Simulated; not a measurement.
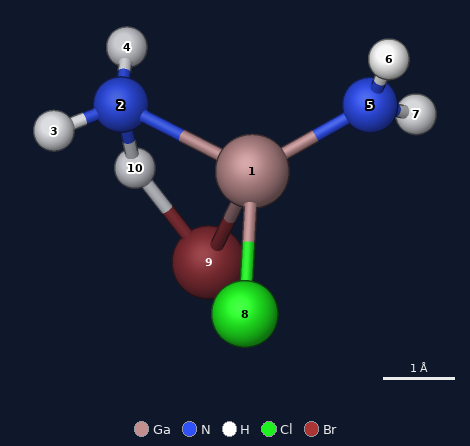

The starting structure (ball-and-stick view, seen at a tilt; atoms are numbered from 1 in the order of the input). Sticks mark near contacts. Bond lengths as drawn: Br–Ga 2.72 Å, Br–H 1.79 Å, Cl–Ga 2.24 Å, Ga–N 1.93 to 2.28 Å and H–N 1.06 to 1.30 Å.

## GaN2H5BrCl: geometry relaxation (part 1 of 2)

System: GaN2H5BrCl.
Method: RKS PBE/def2-SVP.

The input holds or restrains some coordinates. It belongs to a series of runs on one base structure; here: pulled along the bonds that form and break, towards end B. Figures and captions count atoms from 1; the log counts them from 0 in places.

Input file
```yaml
crystal:
  periodic: [false, false, false]
  atoms:
    - { symbol: Ga, position_ang: [0.0, 0.0, 0.0] }
    - { symbol: "N", position_ang: [0.0, 0.0, 2.28] }
    - { symbol: H, position_ang: [-0.877, -0.2713, 2.81] }
    - { symbol: H, position_ang: [0.877, 0.2713, 2.81] }
    - { symbol: "N", position_ang: [1.6714, 0.0, -0.965] }
    - { symbol: H, position_ang: [2.138, -0.9179, -1.2168] }
    - { symbol: H, position_ang: [2.1227, 0.9179, -1.2432] }
    - { symbol: Cl, position_ang: [-1.9398, 0.0, -1.12] }
    - { symbol: Br, position_ang: [-0.7914, 2.4569, 0.8577] }
    - { symbol: H, position_ang: [-0.3938, 1.2224, 2.0855] }
basis:
  gaussian: { orbitals: def2-SVP }
hamiltonian:
  xc: pbe
relax:
  f_tol: 0.15
  max_steps: 25
  restrain:
    - { distance: [0, 8], at: 2.42, k: 30.0 }
    - { distance: [9, 1], at: 1.06, k: 30.0 }
    - { distance: [0, 1], at: 3.13, k: 30.0 }
    - { distance: [9, 8], at: 2.75, k: 30.0 }
```

Launched with:
```bash
dft run input.yaml --threads 4 --pin off --max-ram 5120MiB --backend cpu --events-out ev --progress --plain --runs-dir out
```

What the program printed
```
The last accepted step is kept in [file] (removed where the run ends without a failure and the disk answers)
Engine: dft, x86_64-unknown-linux-gnu
Functional definition: PBE
  parameter kappa = 0.804
  parameter beta = 0.06672455060314922
  exchange = pbe_x(kappa = kappa, mu = beta*pi^2/3)
  correlation = pbe_c(beta = beta)
1529 factors; their error is unknown
mean field evaluation 1: about -137946.7336 eV, gradient 8.8e1 eV
mean field evaluation 2: about -137857.6183 eV, gradient 1.8e2 eV
mean field evaluation 4: about -137960.8970 eV, gradient 2.2e1 eV
mean field evaluation 8: about -137961.9660 eV, gradient 3.2e-1 eV
mean field evaluation 16: about -137961.8537 eV, gradient 3.0e-3 eV
mean field -137961.85367592 eV, -5070.0046086869 hartree, gradient 1.2e-5 eV, S^2 0.000000; 0 other end points of the search recorded, 0 dependent functions left out
the calculation of the forces begins
reference -137961.85371804 eV, -5070.0046102350 hartree; 51, 51 occupied and 84, 84 virtual orbitals, 1529 factors
relax step   1: F+E_penalty+E_count = -137961.85367592 eV  Δ(F+E_penalty+E_count) = +0.000e0 eV  max|allowed force component| = 2.450e0 eV/Å  E_restraint = 26.98482706 eV  max|allowed force component, restraints' pulls added| = 2.889e1 eV/Å  Δτ_max = 0.0000 Å  (32 SCF iters, accepted)
  distance Ga 0 - Br 8 = 2.7200 Å
  distance H 9 - N 1 = 1.2989 Å
  distance Ga 0 - N 1 = 2.2800 Å
  distance H 9 - Br 8 = 1.7859 Å
these checks for a lower state are left out or cut short: starts, cluster_reference, orbital_swaps, neighbouring_geometries, increment
1529 factors; their error is unknown
mean field -137962.24249539 eV, -5070.0188975390 hartree, gradient 9.7e-6 eV, S^2 0.000000; 0 other end points of the search recorded, 0 dependent functions left out
[... from here on the field's lines of each further geometry are left out, up to the last ...]
relax step   2: F+E_penalty+E_count = -137962.24249539 eV  Δ(F+E_penalty+E_count) = -3.888e-1 eV  max|allowed force component| = 3.255e0 eV/Å  E_restraint = 11.85139862 eV  max|allowed force component, restraints' pulls added| = 1.640e1 eV/Å  Δτ_max = 0.1950 Å  (35 SCF iters, accepted)
relax step   3: F+E_penalty+E_count = -137962.31566549 eV  Δ(F+E_penalty+E_count) = -7.317e-2 eV  max|allowed force component| = 3.181e0 eV/Å  E_restraint = 3.32544956 eV  max|allowed force component, restraints' pulls added| = 8.326e0 eV/Å  Δτ_max = 0.1949 Å  (37 SCF iters, accepted)
relax step   4: F+E_penalty+E_count = -137962.63776599 eV  Δ(F+E_penalty+E_count) = -3.221e-1 eV  max|allowed force component| = 2.562e0 eV/Å  E_restraint = 0.27756952 eV  max|allowed force component, restraints' pulls added| = 2.207e0 eV/Å  Δτ_max = 0.1948 Å  (30 SCF iters, accepted)
relax step   5: F+E_penalty+E_count = -137963.23339822 eV  Δ(F+E_penalty+E_count) = -5.956e-1 eV  max|allowed force component| = 2.375e0 eV/Å  E_restraint = 0.01488095 eV  max|allowed force component, restraints' pulls added| = 2.075e0 eV/Å  Δτ_max = 0.1999 Å  (35 SCF iters, accepted)
relax step   6: F+E_penalty+E_count = -137962.96023197 eV  Δ(F+E_penalty+E_count) = +2.732e-1 eV  max|allowed force component| = 5.060e0 eV/Å  E_restraint = 0.02787765 eV  max|allowed force component, restraints' pulls added| = 5.060e0 eV/Å  Δτ_max = 0.1949 Å  (34 SCF iters, rejected (line search))
relax step   7: F+E_penalty+E_count = -137963.47315261 eV  Δ(F+E_penalty+E_count) = -2.398e-1 eV  max|allowed force component| = 1.038e0 eV/Å  E_restraint = 0.01712050 eV  max|allowed force component, restraints' pulls added| = 5.643e-1 eV/Å  Δτ_max = 0.0950 Å  (28 SCF iters, accepted)
relax step   8: F+E_penalty+E_count = -137963.57817558 eV  Δ(F+E_penalty+E_count) = -1.050e-1 eV  max|allowed force component| = 7.216e-1 eV/Å  E_restraint = 0.02004669 eV  max|allowed force component, restraints' pulls added| = 3.325e-1 eV/Å  Δτ_max = 0.0953 Å  (30 SCF iters, accepted)
relax step   9: F+E_penalty+E_count = -137963.62151708 eV  Δ(F+E_penalty+E_count) = -4.334e-2 eV  max|allowed force component| = 7.982e-1 eV/Å  E_restraint = 0.01975313 eV  max|allowed force component, restraints' pulls added| = 4.176e-1 eV/Å  Δτ_max = 0.1460 Å  (29 SCF iters, accepted)
relax step  10: F+E_penalty+E_count = -137963.63818434 eV  Δ(F+E_penalty+E_count) = -1.667e-2 eV  max|allowed force component| = 7.318e-1 eV/Å  E_restraint = 0.01533631 eV  max|allowed force component, restraints' pulls added| = 1.427e-1 eV/Å  Δτ_max = 0.2000 Å  (28 SCF iters, accepted)
relax step  11: F+E_penalty+E_count = -137963.62496139 eV  Δ(F+E_penalty+E_count) = +1.322e-2 eV  max|allowed force component| = 7.902e-1 eV/Å  E_restraint = 0.01592477 eV  max|allowed force component, restraints' pulls added| = 5.974e-1 eV/Å  Δτ_max = 0.1709 Å  (29 SCF iters, rejected (line search))
relax step  12: F+E_penalty+E_count = -137963.64949723 eV  Δ(F+E_penalty+E_count) = -1.131e-2 eV  max|allowed force component| = 8.391e-1 eV/Å  E_restraint = 0.01871028 eV  max|allowed force component, restraints' pulls added| = 2.843e-1 eV/Å  Δτ_max = 0.0831 Å  (29 SCF iters, accepted)
relax step  13: F+E_penalty+E_count = -137963.65183577 eV  Δ(F+E_penalty+E_count) = -2.339e-3 eV  max|allowed force component| = 8.122e-1 eV/Å  E_restraint = 0.01898673 eV  max|allowed force component, restraints' pulls added| = 2.078e-1 eV/Å  Δτ_max = 0.0247 Å  (29 SCF iters, accepted)
the calculation of the forces begins
reference -137963.65458039 eV, -5070.0707907056 hartree; 51, 51 occupied and 84, 84 virtual orbitals, 1529 factors
relax step  14: F+E_penalty+E_count = -137963.65453749 eV  Δ(F+E_penalty+E_count) = -2.702e-3 eV  max|allowed force component| = 8.588e-1 eV/Å  E_restraint = 0.01884237 eV  max|allowed force component, restraints' pulls added| = 1.347e-1 eV/Å  Δτ_max = 0.0617 Å  (29 SCF iters, accepted)
  distance Ga 0 - Br 8 = 2.3956 Å
  distance H 9 - N 1 = 1.0440 Å
  distance Ga 0 - N 1 = 3.1105 Å
  distance H 9 - Br 8 = 2.7546 Å
1529 factors; their error is unknown
mean field evaluation 128: about -137963.7655 eV, gradient 3.1e-1 eV
```

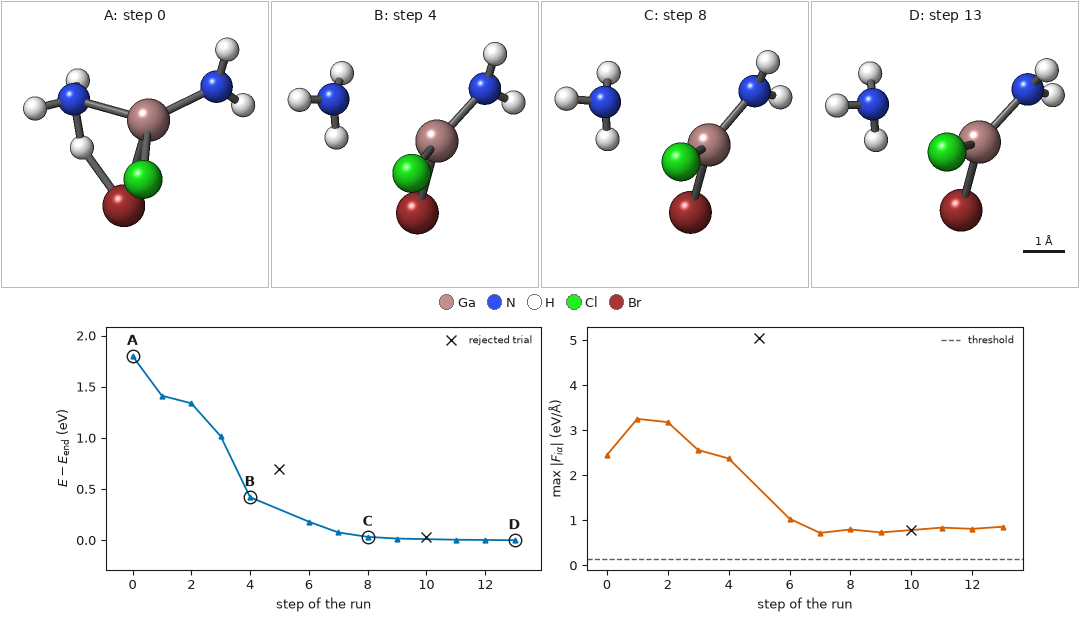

Frames of the restrained relaxation (ball-and-stick view, seen at a tilt) above the curves, on which the letters mark them (the first geometry is step 0 here and step 1 in the log).

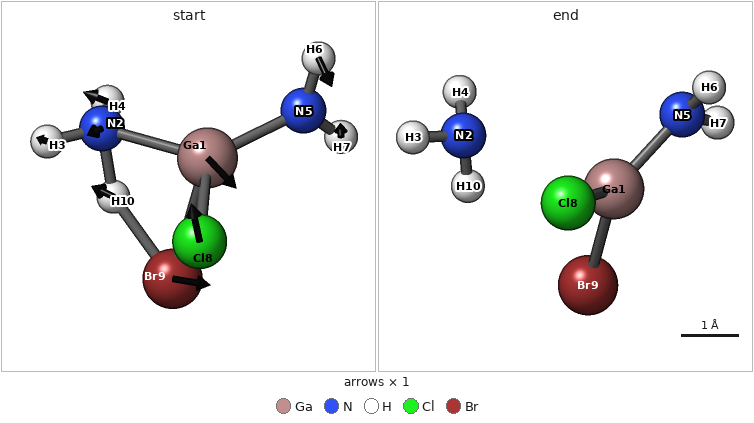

Before (left) and after (right) the restrained relaxation, at one scale (ball-and-stick view, seen at a tilt). The black arrows give the displacements, at true length. Over 13 geometry steps the energy falls by 1.801 eV. The largest force component goes from 2.4 to 0.86 eV/Å. The line search rejected the trial steps at points 5, 10 (counted from 0) and went back. Ga1 moves most after the best rigid fit: 0.75 Å. By element the largest moves are Ga 0.75 Å, Cl 0.75 Å, Br 0.69 Å, H 0.64 Å, N 0.34 Å. Among the contacts that change: Br9–H10 1.786 → 2.755 Å, Ga1–N2 2.280 → 3.110 Å, Ga1–Br9 2.720 → 2.396 Å, N2–H10 1.299 → 1.044 Å. Bonds break: Br9–H10 (1.79 → 2.75 Å). Among the angles that change: Cl8–Ga1–Br9 84.6° → 118.3°, H3–N2–H10 93.7° → 107.5°, H3–N2–H4 120.0° → 107.6°. (Atoms are counted from 1 in the order of the input.)

```
mean field -137963.65453749 eV, -5070.0707891289 hartree, gradient 8.9e-6 eV, S^2 0.000000; 1 other end points of the search recorded, 0 dependent functions left out
the calculation of the forces begins
reference -137963.65458039 eV, -5070.0707907056 hartree; 51, 51 occupied and 84, 84 virtual orbitals, 1529 factors
Total energy: -137963.65458039 eV, -5070.0707907056 hartree
Atom 0 at    -0.052309     0.546955    -0.521692 Å, force    -0.094755     0.576671     0.858846 eV/Å
Atom 1 at    -0.124978     0.119259     2.558369 Å, force    -0.072051     0.552639    -0.516042 eV/Å
Atom 2 at    -0.912161    -0.371310     3.001958 Å, force     0.023047     0.022992    -0.016819 eV/Å
Atom 3 at     0.707607    -0.040253     3.140390 Å, force    -0.034361    -0.003597    -0.028137 eV/Å
Atom 4 at     1.639229     0.077712    -1.011307 Å, force    -0.106814    -0.134728    -0.008720 eV/Å
Atom 5 at     1.754652    -0.665223    -1.707703 Å, force     0.008111     0.073476     0.045147 eV/Å
Atom 6 at     2.332069     0.818316    -1.125100 Å, force     0.068162     0.061808    -0.031036 eV/Å
Atom 7 at    -1.761049    -0.691038    -0.978704 Å, force     0.001381    -0.006100     0.006781 eV/Å
Atom 8 at    -0.441074     2.743470     0.351825 Å, force     0.107228    -0.554449    -0.376338 eV/Å
Atom 9 at    -0.334885     1.141411     2.590164 Å, force     0.100053    -0.588710     0.066318 eV/Å
Dipole moment:     0.446852    -0.167571     0.315020 e Å
```

Trajectory as extended XYZ (Å, eV, eV/Å), 14 frames, from step=1 to step=14
```
10
Properties=species:S:1:pos:R:3:forces:R:3 step=1 energy=-137961.85368
Ga    0.0000    0.0000    0.0000    0.4963   1.9103   0.0017
N     0.0000    0.0000    2.2800   -1.0524   2.4498  -0.7827
H    -0.8770   -0.2713    2.8100    1.5258  -0.2948  -0.1092
H     0.8770    0.2713    2.8100   -1.0632  -1.1222  -0.2019
N     1.6714    0.0000   -0.9650   -0.5623  -0.4723   0.5332
H     2.1380   -0.9179   -1.2168   -0.4394   1.6173   0.2501
H     2.1227    0.9179   -1.2432   -0.5554  -1.5097   0.4044
Cl   -1.9398    0.0000   -1.1200    0.5739  -0.8949   0.3964
Br   -0.7914    2.4569    0.8577    0.3589   0.4686  -0.5106
H    -0.3938    1.2224    2.0855    0.7180  -2.1520   0.0186
```

Cost: the PBE/def2-SVP relaxation behind this (10 atoms in its input) took 48 s on 4 threads of Intel Xeon at 2.5 GHz (Skylake/Cascade Lake), with a peak memory of 0.23 GiB. The host was shared, so the time is rough. The program was a development build.
